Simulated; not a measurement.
# Ni3N4: from a guess to a relaxed structure

The task: take a trial cell of Ni3N4 to zero force and stress.

Computed with an electronic-structure code (DFT PBE, scalar-relativistic, plane waves, PAW, unless a step's input says otherwise).

## Step 1: The starting structure

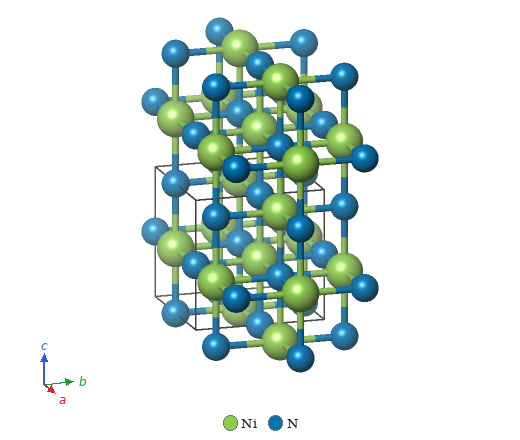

Start, viewed slightly off an axis; nickel green, nitrogen blue. 2×1×2 cells are drawn. Atoms on the faces are drawn again on the opposite ones.

Coordinates:

```
CELL_PARAMETERS angstrom
3.86426 0.00000 0.00000
0.00000 3.86426 0.00000
0.00000 0.00000 3.86426
ATOMIC_POSITIONS crystal
Ni 0.50000 0.50000 0.00000
Ni 0.00000 0.50000 0.50000
Ni 0.50000 0.00000 0.50000
N 0.50000 0.50000 0.50000
N 0.50000 0.00000 0.00000
N 0.00000 0.50000 0.00000
N 0.00000 0.00000 0.50000
```

A structure generator made this guess: species swapped into a database cell of W3N4 (Pm-3m, No. 221), with Ni on the W sites. Its size is a rough estimate.

## Step 2: The guess as it stands, on a coarse mesh

Input file input.yaml:

```yaml
crystal:
  lattice:
    - [3.86426389, 0.0, 0.0]
    - [0.0, 3.86426389, 0.0]
    - [0.0, 0.0, 3.86426389]
  atoms:
    - { symbol: Ni, position: [0.5, 0.5, 0.0], spin: 2.0 }
    - { symbol: Ni, position: [0.0, 0.5, 0.5], spin: -2.0 }
    - { symbol: Ni, position: [0.5, 0.0, 0.5], spin: -2.0 }
    - { symbol: "N", position: [0.5, 0.5, 0.5] }
    - { symbol: "N", position: [0.5, 0.0, 0.0] }
    - { symbol: "N", position: [0.0, 0.5, 0.0] }
    - { symbol: "N", position: [0.0, 0.0, 0.5] }
basis:
  ecutwfc: 420
kpoints:
  mp_grid: { grid: [4, 4, 4] }
hamiltonian:
  xc: pbe
scf:
  occupations: { method: gaussian, width: 0.1 }
  lower_state_search: "off"
output:
  forces: true
  stress: true
  eigenvalues: true
  populations: true
magnetization:
  spin_polarized: true
```

Run with:

```console
$ dft run input.yaml --threads 1 --pin off --max-ram 2560MiB --backend cpu --events-out ev --progress --plain --runs-dir out
```

Log, shortened:

```text
Warning: RAYON_NUM_THREADS=1 ignored (pool sized by the plan → 1); use --threads N
[...]
Pseudopotentials: kind: paw
Pseudopotential: Ni, paw, valence charge 18, recommended cutoff 420 eV (normal), Ni.paw
Pseudopotential: N, paw, valence charge 5, recommended cutoff 420 eV (normal), N.paw
Functional definition: PBE
[...]
Crystal: 7 atoms, lattice volume = 57.703 Å³
Basis set: ecut = 420 eV, 1141 PW (Γ), exchange–correlation on 54×54×54 points (8 copies of the dense FFT grid, shifted against one another)
Bands: 48, of which v1, the nominal top of the filled ones, is band 37 counted from 1 (36 counted from 0)
Symmetry: 16 space group operations
Space group: P4/mmm (ITA 123), of the structure as read, at distance tolerance 3.9e-5 Å
[...]
  atom   5  N     -0.00000000    -0.00000000     0.00000000
  atom   6  N      0.00000000     0.00000000     0.00000000
  atom   7  N     -0.00000000     0.00000000     0.00000000
[...]
--- Stress (GPa, compression-positive) ---
       19.328592       0.000000       0.000000
        0.000000      19.328592       0.000000
        0.000000       0.000000      19.329227
  P = ⅓ Tr σ = 19.3288 GPa (193.288 kbar)
--- Band table (eV; the first three rows and the last of 36) ---
[...]
--- Löwdin populations: 7 sites ---
  site symbol       q [e]    m [muB]
     0     Ni     16.9571    -0.1049
     1     Ni     16.9571    -0.1048
     2     Ni     16.9571    -0.1048
     3      N      5.8358    -0.0163
     4      N      5.6736    -0.0195
     5      N      5.6736    -0.0195
     6      N      5.6736    -0.0195
  spilling = 0.003675 (of n_electrons = 74.000000)
```

Run time: 18 s. Hardware: 1 thread of Arm Neoverse V1, shared host; peak memory 0.38 GiB.

Site by site:

| atom | moment in the atom's sphere (μB) | Löwdin electrons |
| --- | --- | --- |
| Ni1 | -0.11 | 16.96 |
| Ni2 | -0.11 | 16.96 |
| Ni3 | -0.11 | 16.96 |
| N4 | -0.01 | 5.84 |
| N5 | -0.01 | 5.67 |
| N6 | -0.01 | 5.67 |
| N7 | -0.01 | 5.67 |

The Löwdin counts miss 0.27 of the 74 electrons, which the atomic orbitals do not span, so they are no charges.

From the probe: pressure 19.3 GPa, largest force 0.00 eV/Å, gap on this mesh none (metal). A guess like this is first relaxed loosely on the coarse mesh.

[end of part 1 of 3]
